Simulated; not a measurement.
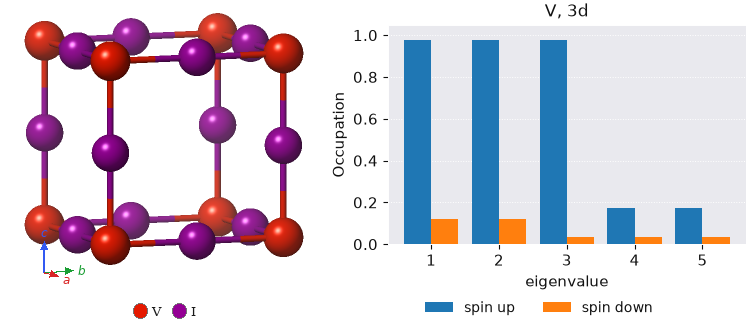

Eigenvalues of the local occupation matrix of the d shell (Löwdin-orthogonalised atomic projectors). The structure is drawn too.

System: VI₃, space group Pm-3m, 4 atoms in the cell, ReO3 type.

Computed with an electronic-structure code: DFT PBE+U, scalar-relativistic, plane waves, PAW, Ueff = 3.25 eV on V d, spin-polarised, 4×4×4 k mesh, Gaussian smearing of 0.05 eV.

**What configuration do these occupations show?**

Counting eigenvalues over 0.6 as filled, V has 3 filled d states (d³), 3 up and 0 down; the eigenvalues sum to 3.6. The small eigenvalues come from mixing with neighbours' orbitals.

The structure was built from a prototype or by substitution, so it need not be a known phase. The k mesh is coarse for this system. Open shells can settle in several states, and this one need not be the lowest.

Time and hardware: the PBE+U single point behind this (4 atoms in its input) needed 13 s (wall time) on 2 threads of Arm Neoverse V2, with a peak memory of 0.81 GiB. The host was shared with other jobs. The program was a development build.
